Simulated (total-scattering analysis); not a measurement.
# Neighbours and bond angles in liquid Al₂O₃

The sample is liquid Al₂O₃ at 2500 K, 70 atoms in a periodic box. The method: ab initio molecular dynamics, DFT, PBE, plane waves, PAW, Nose-Hoover chain, no spin, fixed volume, run in the unnamed code. The density is 2.85 g/cm³, the mean pressure 3.3 GPa. All curves are averages over 1.5 ps. That is long enough for bond lengths and angles, too short for slow changes of the network. It starts from the last frame of a classical run.

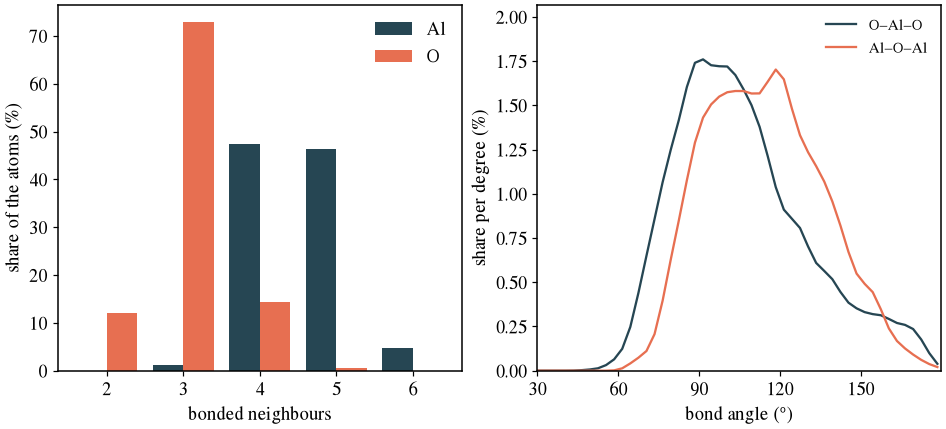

Two atoms count as bonded up to 2.60 Å for Al–O, the first minimum of their pair function; no other pairs are counted. Al atoms have four or five neighbours about equally often (47 and 46 %; 4.55 on average). 73 % of the O atoms have three neighbours (3.04 on average). The O–Al–O angle spreads widely and is most common between 86° and 110°. The Al–O–Al angle is most common between 92° and 124°.

Values given without a source come from calculations.

Cost of the run (unnamed code, dynamics of 1307 steps, PBE, Al2O3, 70 atoms, k-mesh 1×1×1, cutoff 420 eV): 81 min of wall time on 4 threads of Arm Neoverse V1, shared host.
